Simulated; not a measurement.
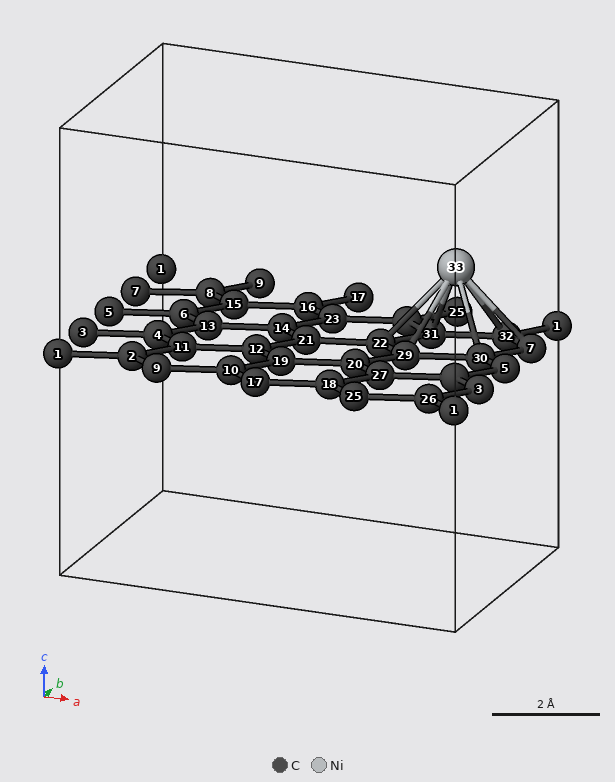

**Figure 1.** The starting structure (ball-and-stick view of the cell of the calculation, with the vacuum cut short, seen slightly off an axis; atoms are numbered from 1 in the order of the input). An atom can appear more than once, as a periodic image. Near neighbours in the periodic cell (some may lie outside the picture): C has 3 C at 1.42 to 1.43 Å; C has 3 C at 1.43 to 1.44 Å and 1 Ni at 2.07 Å; Ni has 6 C at 2.07 Å.

# Run report: NiC32, nudged elastic band (part 1 of 3)

System: NiC32 (slab, 33 atoms in the cell).
Method: DFT PBEsol, scalar-relativistic, plane waves, PAW, spin-polarised.

The run did not end well. It belongs to a series of runs on one base structure; here: band between the two ends. Figures and captions count atoms from 1; the log counts them from 0 in places.

The input:
```yaml
crystal:
  lattice:
    - [9.864, 0.0, 0.0]
    - [-4.932, 8.542475, 0.0]
    - [0.0, 0.0, 11.0]
  atoms:
    - { symbol: C, position: [-0.00386424, -0.0003509, 0.09270528] }
    - { symbol: C, position: [0.16221028, 0.0815784, 0.0927917] }
    - { symbol: C, position: [-0.004689, 0.24784904, 0.09294162] }
    - { symbol: C, position: [0.16187545, 0.33113137, 0.09298383] }
    - { symbol: C, position: [-0.00386438, 0.49687337, 0.09271037] }
    - { symbol: C, position: [0.16221035, 0.58101928, 0.09278995] }
    - { symbol: C, position: [-0.00310142, 0.74864125, 0.09077424] }
    - { symbol: C, position: [0.16373095, 0.83205894, 0.092704] }
    - { symbol: C, position: [0.24565774, -0.0018639, 0.0927937] }
    - { symbol: C, position: [0.41192854, 0.0810817, 0.09294466] }
    - { symbol: C, position: [0.24515745, 0.24784789, 0.09293699] }
    - { symbol: C, position: [0.41142686, 0.33079441, 0.0927908] }
    - { symbol: C, position: [0.24515776, 0.49769588, 0.09293377] }
    - { symbol: C, position: [0.41142772, 0.58102061, 0.09278615] }
    - { symbol: C, position: [0.24565887, 0.74791062, 0.09278972] }
    - { symbol: C, position: [0.41192807, 0.83123364, 0.09293902] }
    - { symbol: C, position: [0.49520943, -0.00220132, 0.09299141] }
    - { symbol: C, position: [0.66177459, 0.08108149, 0.09294716] }
    - { symbol: C, position: [0.49487637, 0.24735346, 0.09279852] }
    - { symbol: C, position: [0.66095228, 0.32928247, 0.0927176] }
    - { symbol: C, position: [0.49335314, 0.49686973, 0.09270269] }
    - { symbol: C, position: [0.66018609, 0.58028648, 0.09077702] }
    - { symbol: C, position: [0.49487307, 0.74790977, 0.09278966] }
    - { symbol: C, position: [0.66094994, 0.83205855, 0.09270547] }
    - { symbol: C, position: [0.74509877, -0.00186415, 0.09279595] }
    - { symbol: C, position: [0.91198689, 0.08157791, 0.0927946] }
    - { symbol: C, position: [0.74509668, 0.24735265, 0.09280139] }
    - { symbol: C, position: [0.91198742, 0.33079719, 0.09279772] }
    - { symbol: C, position: [0.74436907, 0.49611844, 0.09078904] }
    - { symbol: C, position: [0.91272064, 0.58029191, 0.09078313] }
    - { symbol: C, position: [0.74436594, 0.74863883, 0.0907762] }
    - { symbol: C, position: [0.91271889, 0.832813, 0.09077411] }
    - { symbol: Ni, position: [0.82852069, 0.6644536, 0.22648824] }
magnetization:
  spin_polarized: true
basis:
  ecutwfc: 420.0
kpoints:
  mp_grid: { grid: [2, 2, 1] }
hamiltonian:
  xc: pbesol
scf:
  occupations: { method: fermi_dirac, width: 0.05 }
  lower_state_search: "off"
neb:
  images: 7
  f_tol: 0.03
  initial_path: idpp
  max_iterations: 18
  optimiser: lbfgs
  final_atoms:
    - { symbol: C, position: [-0.00563407, -0.00136118, 0.0907762] }
    - { symbol: C, position: [0.16271888, 0.08281299, 0.09077411] }
    - { symbol: C, position: [-0.00490124, 0.24813584, 0.09279595] }
    - { symbol: C, position: [0.16198688, 0.3315779, 0.0927946] }
    - { symbol: C, position: [-0.00490333, 0.49735264, 0.09280139] }
    - { symbol: C, position: [0.16198741, 0.58079718, 0.09279772] }
    - { symbol: C, position: [-0.00563094, 0.74611843, 0.09078904] }
    - { symbol: C, position: [0.16272063, 0.8302919, 0.09078313] }
    - { symbol: C, position: [0.24689857, -0.00135876, 0.09077424] }
    - { symbol: C, position: [0.41373094, 0.08205893, 0.092704] }
    - { symbol: C, position: [0.24613575, 0.24964909, 0.09270528] }
    - { symbol: C, position: [0.41221027, 0.33157839, 0.0927917] }
    - { symbol: C, position: [0.24531099, 0.49784903, 0.09294162] }
    - { symbol: C, position: [0.41187544, 0.58113136, 0.09298383] }
    - { symbol: C, position: [0.24613561, 0.74687336, 0.09271037] }
    - { symbol: C, position: [0.41221034, 0.83101927, 0.09278995] }
    - { symbol: C, position: [0.49565886, -0.00208939, 0.09278972] }
    - { symbol: C, position: [0.66192806, 0.08123363, 0.09293902] }
    - { symbol: C, position: [0.49565773, 0.24813609, 0.0927937] }
    - { symbol: C, position: [0.66192853, 0.33108169, 0.09294466] }
    - { symbol: C, position: [0.49515744, 0.49784788, 0.09293699] }
    - { symbol: C, position: [0.66142685, 0.5807944, 0.0927908] }
    - { symbol: C, position: [0.49515775, 0.74769587, 0.09293377] }
    - { symbol: C, position: [0.66142771, 0.8310206, 0.09278615] }
    - { symbol: C, position: [0.74487306, -0.00209024, 0.09278966] }
    - { symbol: C, position: [0.91094993, 0.08205854, 0.09270547] }
    - { symbol: C, position: [0.74520942, 0.24779867, 0.09299141] }
    - { symbol: C, position: [0.91177458, 0.33108148, 0.09294716] }
    - { symbol: C, position: [0.74487636, 0.49735345, 0.09279852] }
    - { symbol: C, position: [0.91095227, 0.57928246, 0.0927176] }
    - { symbol: C, position: [0.74335313, 0.74686972, 0.09270269] }
    - { symbol: C, position: [0.91018608, 0.83028647, 0.09077702] }
    - { symbol: Ni, position: [1.07852068, 0.91445359, 0.22648824] }
  order_check: false
```

Hardware: 4 threads of Arm Neoverse V1, 24 GiB of memory available, shared host.

Run as:
```bash
dft run input.yaml --threads 4 --pin off --max-ram 10240MiB --backend cpu --events-out ev --progress --plain --runs-dir out
```

Output:
```
Warning: neb: disabling space-group detection — the band's intermediate images generally break the endpoint symmetry, so no spatial operation reduces the k-mesh or symmetrises the density, except that a semilocal band can use its path's symmetry ahead of convergence; time reversal is kept, so that k and −k are solved as one point where they differ and the mesh holds both, and exact exchange and, on two spinor components, a DFT+U term hold to it where the run has them: on two components no moment then forms, and a state that bears one, which a typed moment (crystal.atoms[].spin; refused beside efield: under a hybrid functional) reaches, can lie lower, under hf by electronvolts; crystal.symmetry.detect: false (a key that needs symmetry detection or time reversal refuses this as the deck is read) with time_reversal: false beside it drops time reversal too
Engine: dft, aarch64-unknown-linux-gnu
Pseudopotentials: kind: paw
Pseudopotential: C, paw, valence charge 4, recommended cutoff 420 eV (normal), C.paw
Pseudopotential: Ni, paw, valence charge 18, recommended cutoff 420 eV (normal), Ni.paw
Functional definition: PBEsol
  exchange = pbesol_x
  correlation = pbesol_c
parallel-image band execution: 4 concurrent image workers
NEB image 0
Crystal: 33 atoms, lattice volume = 926.893 Å³
Basis set: ecut = 420 eV, 18157 PW (Γ), exchange–correlation on 144×144×150 points (8 copies of the dense FFT grid, shifted against one another)
Bands: 106, of which v1, the nominal top of the filled ones, is band 73 counted from 1 (72 counted from 0)
Symmetry: 1 space group operations
k-points: 4
Non-local potential: C, projectors of the file, l = 0: 2, l = 1: 2, l = 2: 1
Non-local potential: Ni, projectors of the file, l = 0: 3, l = 1: 2, l = 2: 3, l = 3: 1
PAW form: soft (Blöchl's): semilocal exchange-correlation on the pseudo side does not see the compensation charge
PAW frozen core: C, regenerated for the run's functional, and the local potential with it (the file was generated under x = pbe(κ = 0.804, μ = 0.2195149727645171), c = pbe(β = 0.06672455060314922))
PAW frozen core: Ni, regenerated for the run's functional, and the local potential with it (the file was generated under x = pbe(κ = 0.804, μ = 0.2195149727645171), c = pbe(β = 0.06672455060314922))
PAW one-centre angular grid: C, 110 points (default); XC on 64 Gauss nodes
PAW one-centre angular grid: Ni, 590 points (default); XC on 64 Gauss nodes
Initial density: superposition of atomic densities (neutral atoms: chi_scale 0, normalization atom)
Initial wavefunctions: pseudopotential atomic-orbital guess
Functional: x = pbesol(κ = 0.804, μ = 0.12345679012345678), c = pbesol(β = 0.046)
SCF iter   1: F=—  HF=-13714.453313 eV  |F-HF|=—  |Δ(HF+E_count)|=         —  Δρ=3.92e-2 (↑3.92e-2 ↓3.92e-2)  dr2=5.05e1  dr2_m=0.00e0  M=0.000 μB ∫|m|=0.000 μB  β_m=0.30  ethr=3.10e-3  ⟨swp⟩=8.2  Hψ=2249  notcnv=0  defer=44
preconditioner: auto → Resta (q_TF=auto, 2.005 Å⁻¹)  ε∞=1.9  [insulator: Δε(μ)=1.468 eV  Ē_g=15.448 eV  σ=0.050 eV  W_gap=1.00  n_scr=120 (ndim 8)  ℏωp=14.3 eV  f_vac=0.603  D(μ)=0.00/eV (n_scr^D=0)  ε∞_Penn≈1.9  vacuum switching on, ρ_ref=1.7e-2 e/Å³]
spin=Collinear: Resta preconditioning applied to the charge; magnetization (m = ρ↑ − ρ↓) channel mixes plain (no charge-response kernel on spin).
SCF iter   2: F=—  HF=-13705.612249 eV  |F-HF|=—  |Δ(HF+E_count)|=    8.84e0  Δρ=5.25e-2 (↑5.25e-2 ↓5.25e-2)  dr2=1.16e2  dr2_m=0.00e0  M=0.000 μB ∫|m|=0.000 μB  β_m=0.29  ethr=3.10e-3  ⟨swp⟩=3.8  Hψ=875  notcnv=0  defer=96  recentre
preconditioner: auto → LDOS  [metal: Δε(μ)=0.100 eV  Ē_g=15.114 eV  σ=0.050 eV  W_gap=0.45  n_scr=120 (ndim 8)  ℏωp=14.3 eV  f_vac=0.622  D(μ)=15.18/eV (n_scr^D=84)]
spin=Collinear: LDOS preconditioning applied to the charge; magnetization (m = ρ↑ − ρ↓) channel mixes plain (no charge-response kernel on spin).
SCF iter   3: F=—  HF=-13701.568884 eV  |F-HF|=—  |Δ(HF+E_count)|=    4.04e0  Δρ=2.04e-2 (↑2.04e-2 ↓2.04e-2)  dr2=1.58e1  dr2_m=0.00e0  M=0.000 μB ∫|m|=0.000 μB  β_m=0.60  ethr=3.10e-3  ⟨swp⟩=3.8  Hψ=852  notcnv=0  defer=79
SCF iter   4: F=—  HF=-13695.526590 eV  |F-HF|=—  |Δ(HF+E_count)|=    6.04e0  Δρ=2.84e-3 (↑2.84e-3 ↓2.84e-3)  dr2=2.40e-1  dr2_m=0.00e0  M=0.000 μB ∫|m|=0.000 μB  β_m=0.62  ethr=3.10e-3  ⟨swp⟩=3.2  Hψ=829  notcnv=0  defer=100
SCF iter   5: F=—  HF=-13695.588544 eV  |F-HF|=—  |Δ(HF+E_count)|=   6.20e-2  Δρ=1.95e-3 (↑1.95e-3 ↓1.95e-3)  dr2=2.00e-1  dr2_m=0.00e0  M=0.000 μB ∫|m|=0.000 μB  β_m=0.57  ethr=1.64e-4  ⟨swp⟩=4.0  Hψ=675  notcnv=0  defer=98
SCF iter   6: F=—  HF=-13695.592054 eV  |F-HF|=—  |Δ(HF+E_count)|=   3.51e-3  Δρ=9.00e-4 (↑9.00e-4 ↓9.00e-4)  dr2=4.23e-2  dr2_m=0.00e0  M=0.000 μB ∫|m|=0.000 μB  β_m=0.48  ethr=1.37e-4  ⟨swp⟩=2.5  Hψ=613  notcnv=0  defer=98
SCF iter   7: F=—  HF=-13695.590125 eV  |F-HF|=—  |Δ(HF+E_count)|=   1.93e-3  Δρ=3.56e-4 (↑3.56e-4 ↓3.56e-4)  dr2=6.93e-3  dr2_m=0.00e0  M=0.000 μB ∫|m|=0.000 μB  β_m=0.45  ethr=2.90e-5  ⟨swp⟩=2.0  Hψ=557  notcnv=0  defer=98
SCF iter   8: F=—  HF=-13695.590520 eV  |F-HF|=—  |Δ(HF+E_count)|=   3.95e-4  Δρ=2.41e-4 (↑2.41e-4 ↓2.41e-4)  dr2=2.24e-3  dr2_m=0.00e0  M=0.000 μB ∫|m|=0.000 μB  β_m=0.52  ethr=4.75e-6  ⟨swp⟩=3.2  Hψ=518  notcnv=0  defer=99
SCF iter   9: F=—  HF=-13695.590500 eV  |F-HF|=—  |Δ(HF+E_count)|=   1.95e-5  Δρ=1.11e-4 (↑1.11e-4 ↓1.11e-4)  dr2=4.91e-4  dr2_m=0.00e0  M=0.000 μB ∫|m|=0.000 μB  β_m=0.63  ethr=1.53e-6  ⟨swp⟩=7.5  Hψ=725  notcnv=0  defer=97
SCF iter  10: F=—  HF=-13695.590481 eV  |F-HF|=—  |Δ(HF+E_count)|=   1.86e-5  Δρ=7.94e-5 (↑7.94e-5 ↓7.94e-5)  dr2=2.25e-4  dr2_m=0.00e0  M=0.000 μB ∫|m|=0.000 μB  β_m=0.46  ethr=3.37e-7  ⟨swp⟩=2.0  Hψ=372  notcnv=0  defer=97
SCF iter  11: F=—  HF=-13695.590486 eV  |F-HF|=—  |Δ(HF+E_count)|=   4.86e-6  Δρ=3.13e-5 (↑3.13e-5 ↓3.13e-5)  dr2=3.41e-5  dr2_m=0.00e0  M=0.000 μB ∫|m|=0.000 μB  β_m=0.54  ethr=1.54e-7  ⟨swp⟩=2.0  Hψ=343  notcnv=0  defer=97
SCF iter  12: F=—  HF=-13695.590030 eV  |F-HF|=—  |Δ(HF+E_count)|=   4.56e-4  Δρ=4.95e-6 (↑4.95e-6 ↓4.95e-6)  dr2=1.76e-6  dr2_m=0.00e0  M=0.000 μB ∫|m|=0.000 μB  β_m=0.45  ethr=2.33e-8  ⟨swp⟩=2.0  Hψ=388  notcnv=0  defer=97
SCF iter  13: F=-13695.590030 eV  HF=-13695.590030 eV  |F-HF|=1.89e-8  |Δ(HF+E_count)|=   1.66e-7  Δρ=1.50e-6 (↑1.50e-6 ↓1.50e-6)  dr2=7.48e-8  dr2_m=0.00e0  M=0.000 μB ∫|m|=0.000 μB  ethr=6.85e-11  ⟨swp⟩=3.0  Hψ=1466  notcnv=0
SCF 1 converged in 13 iterations: F = -13695.590030 eV  dr2 = 7.48e-8
  greatest PAW one-centre occupation: 1.003 electrons in one spin orbital (limit 2), on the Ni atom at site 32 (counted from 0), in its partial waves of l = 1
NSCF: frozen V_eff on 4 k-points
NEB image 8
SCF iter   1: F=—  HF=-13714.453249 eV  |F-HF|=—  |Δ(HF+E_count)|=         —  Δρ=3.92e-2 (↑3.92e-2 ↓3.92e-2)  dr2=5.05e1  dr2_m=0.00e0  M=0.000 μB ∫|m|=0.000 μB  β_m=0.30  ethr=3.10e-3  ⟨swp⟩=8.0  Hψ=2213  notcnv=0  defer=46
preconditioner: auto → Resta (q_TF=auto, 2.005 Å⁻¹)  ε∞=1.9  [insulator: Δε(μ)=1.468 eV  Ē_g=15.462 eV  σ=0.050 eV  W_gap=1.00  n_scr=120 (ndim 8)  ℏωp=14.3 eV  f_vac=0.603  D(μ)=0.00/eV (n_scr^D=0)  ε∞_Penn≈1.9  vacuum switching on, ρ_ref=1.7e-2 e/Å³]
spin=Collinear: Resta preconditioning applied to the charge; magnetization (m = ρ↑ − ρ↓) channel mixes plain (no charge-response kernel on spin).
SCF iter   2: F=—  HF=-13705.611020 eV  |F-HF|=—  |Δ(HF+E_count)|=    8.84e0  Δρ=5.25e-2 (↑5.25e-2 ↓5.25e-2)  dr2=1.17e2  dr2_m=0.00e0  M=0.000 μB ∫|m|=0.000 μB  β_m=0.29  ethr=3.10e-3  ⟨swp⟩=4.0  Hψ=871  notcnv=0  defer=96  recentre
preconditioner: auto → LDOS  [metal: Δε(μ)=0.099 eV  Ē_g=15.128 eV  σ=0.050 eV  W_gap=0.45  n_scr=120 (ndim 8)  ℏωp=14.3 eV  f_vac=0.622  D(μ)=15.19/eV (n_scr^D=84)]
spin=Collinear: LDOS preconditioning applied to the charge; magnetization (m = ρ↑ − ρ↓) channel mixes plain (no charge-response kernel on spin).
SCF iter   3: F=—  HF=-13701.568998 eV  |F-HF|=—  |Δ(HF+E_count)|=    4.04e0  Δρ=2.04e-2 (↑2.04e-2 ↓2.04e-2)  dr2=1.58e1  dr2_m=0.00e0  M=0.000 μB ∫|m|=0.000 μB  β_m=0.60  ethr=3.10e-3  ⟨swp⟩=4.0  Hψ=853  notcnv=0  defer=79
SCF iter   4: F=—  HF=-13695.525666 eV  |F-HF|=—  |Δ(HF+E_count)|=    6.04e0  Δρ=2.84e-3 (↑2.84e-3 ↓2.84e-3)  dr2=2.41e-1  dr2_m=0.00e0  M=0.000 μB ∫|m|=0.000 μB  β_m=0.62  ethr=3.10e-3  ⟨swp⟩=3.2  Hψ=829  notcnv=0  defer=100
SCF iter   5: F=—  HF=-13695.588512 eV  |F-HF|=—  |Δ(HF+E_count)|=   6.28e-2  Δρ=1.95e-3 (↑1.95e-3 ↓1.95e-3)  dr2=1.99e-1  dr2_m=0.00e0  M=0.000 μB ∫|m|=0.000 μB  β_m=0.57  ethr=1.65e-4  ⟨swp⟩=4.0  Hψ=684  notcnv=0  defer=98
SCF iter   6: F=—  HF=-13695.592018 eV  |F-HF|=—  |Δ(HF+E_count)|=   3.51e-3  Δρ=8.96e-4 (↑8.96e-4 ↓8.96e-4)  dr2=4.18e-2  dr2_m=0.00e0  M=0.000 μB ∫|m|=0.000 μB  β_m=0.48  ethr=1.36e-4  ⟨swp⟩=2.5  Hψ=608  notcnv=0  defer=98
SCF iter   7: F=—  HF=-13695.590128 eV  |F-HF|=—  |Δ(HF+E_count)|=   1.89e-3  Δρ=3.56e-4 (↑3.56e-4 ↓3.56e-4)  dr2=7.00e-3  dr2_m=0.00e0  M=0.000 μB ∫|m|=0.000 μB  β_m=0.45  ethr=2.87e-5  ⟨swp⟩=2.0  Hψ=557  notcnv=0  defer=98
SCF iter   8: F=—  HF=-13695.590520 eV  |F-HF|=—  |Δ(HF+E_count)|=   3.92e-4  Δρ=2.43e-4 (↑2.43e-4 ↓2.43e-4)  dr2=2.26e-3  dr2_m=0.00e0  M=0.000 μB ∫|m|=0.000 μB  β_m=0.52  ethr=4.79e-6  ⟨swp⟩=3.0  Hψ=517  notcnv=0  defer=98
SCF iter   9: F=—  HF=-13695.590505 eV  |F-HF|=—  |Δ(HF+E_count)|=   1.50e-5  Δρ=1.14e-4 (↑1.14e-4 ↓1.14e-4)  dr2=5.16e-4  dr2_m=0.00e0  M=0.000 μB ∫|m|=0.000 μB  β_m=0.64  ethr=1.55e-6  ⟨swp⟩=1.2  Hψ=327  notcnv=0  defer=98
[...]
NSCF: frozen V_eff on 4 k-points
NEB end point (image 0): max|allowed force component| = 5.518e-3 eV/Å (the criterion of neb.relax_end_points is 1.000e-2)
NEB end point (image 8): max|allowed force component| = 5.713e-3 eV/Å (the criterion of neb.relax_end_points is 1.000e-2)
NEB image 1
preconditioner: auto → Resta (q_TF=auto, 2.005 Å⁻¹)  ε∞=1.9  [insulator: Δε(μ)=1.431 eV  Ē_g=15.387 eV  σ=0.050 eV  W_gap=1.00  n_scr=120 (ndim 8)  ℏωp=14.3 eV  f_vac=0.600  D(μ)=0.00/eV (n_scr^D=0)  ε∞_Penn≈1.9  vacuum switching on, ρ_ref=1.7e-2 e/Å³]
spin=Collinear: Resta preconditioning applied to the charge; magnetization (m = ρ↑ − ρ↓) channel mixes plain (no charge-response kernel on spin).
preconditioner: auto → LDOS  [metal: Δε(μ)=0.016 eV  Ē_g=15.069 eV  σ=0.050 eV  W_gap=0.08  n_scr=120 (ndim 8)  ℏωp=14.3 eV  f_vac=0.619  D(μ)=18.73/eV (n_scr^D=108)]
spin=Collinear: LDOS preconditioning applied to the charge; magnetization (m = ρ↑ − ρ↓) channel mixes plain (no charge-response kernel on spin).
NEB image 2
preconditioner: auto → Resta (q_TF=auto, 2.005 Å⁻¹)  ε∞=1.9  [insulator: Δε(μ)=1.439 eV  Ē_g=15.329 eV  σ=0.050 eV  W_gap=1.00  n_scr=120 (ndim 8)  ℏωp=14.3 eV  f_vac=0.599  D(μ)=0.00/eV (n_scr^D=0)  ε∞_Penn≈1.9  vacuum switching on, ρ_ref=1.7e-2 e/Å³]
spin=Collinear: Resta preconditioning applied to the charge; magnetization (m = ρ↑ − ρ↓) channel mixes plain (no charge-response kernel on spin).
preconditioner: auto → LDOS  [metal: Δε(μ)=0.054 eV  Ē_g=15.045 eV  σ=0.050 eV  W_gap=0.25  n_scr=120 (ndim 8)  ℏωp=14.3 eV  f_vac=0.617  D(μ)=15.23/eV (n_scr^D=84)]
spin=Collinear: LDOS preconditioning applied to the charge; magnetization (m = ρ↑ − ρ↓) channel mixes plain (no charge-response kernel on spin).
NEB image 3
preconditioner: auto → Resta (q_TF=auto, 2.005 Å⁻¹)  ε∞=1.9  [insulator: Δε(μ)=1.480 eV  Ē_g=15.261 eV  σ=0.050 eV  W_gap=1.00  n_scr=120 (ndim 8)  ℏωp=14.3 eV  f_vac=0.598  D(μ)=0.00/eV (n_scr^D=0)  ε∞_Penn≈1.9  vacuum switching on, ρ_ref=1.7e-2 e/Å³]
spin=Collinear: Resta preconditioning applied to the charge; magnetization (m = ρ↑ − ρ↓) channel mixes plain (no charge-response kernel on spin).
preconditioner: auto → LDOS  [metal: Δε(μ)=0.037 eV  Ē_g=14.961 eV  σ=0.050 eV  W_gap=0.18  n_scr=120 (ndim 8)  ℏωp=14.3 eV  f_vac=0.616  D(μ)=15.91/eV (n_scr^D=84)]
spin=Collinear: LDOS preconditioning applied to the charge; magnetization (m = ρ↑ − ρ↓) channel mixes plain (no charge-response kernel on spin).
NEB image 4
preconditioner: auto → Resta (q_TF=auto, 2.005 Å⁻¹)  ε∞=1.9  [insulator: Δε(μ)=1.509 eV  Ē_g=15.253 eV  σ=0.050 eV  W_gap=1.00  n_scr=120 (ndim 8)  ℏωp=14.3 eV  f_vac=0.597  D(μ)=0.00/eV (n_scr^D=0)  ε∞_Penn≈1.9  vacuum switching on, ρ_ref=1.7e-2 e/Å³]
spin=Collinear: Resta preconditioning applied to the charge; magnetization (m = ρ↑ − ρ↓) channel mixes plain (no charge-response kernel on spin).
preconditioner: auto → LDOS  [metal: Δε(μ)=0.021 eV  Ē_g=14.945 eV  σ=0.050 eV  W_gap=0.11  n_scr=120 (ndim 8)  ℏωp=14.3 eV  f_vac=0.616  D(μ)=17.00/eV (n_scr^D=84)]
spin=Collinear: LDOS preconditioning applied to the charge; magnetization (m = ρ↑ − ρ↓) channel mixes plain (no charge-response kernel on spin).
```

The PBEsol path search behind this (33 atoms in its input) lasted 16 min of wall time on 4 threads of Arm Neoverse V1. The machine was shared with other jobs. The program was a development build.
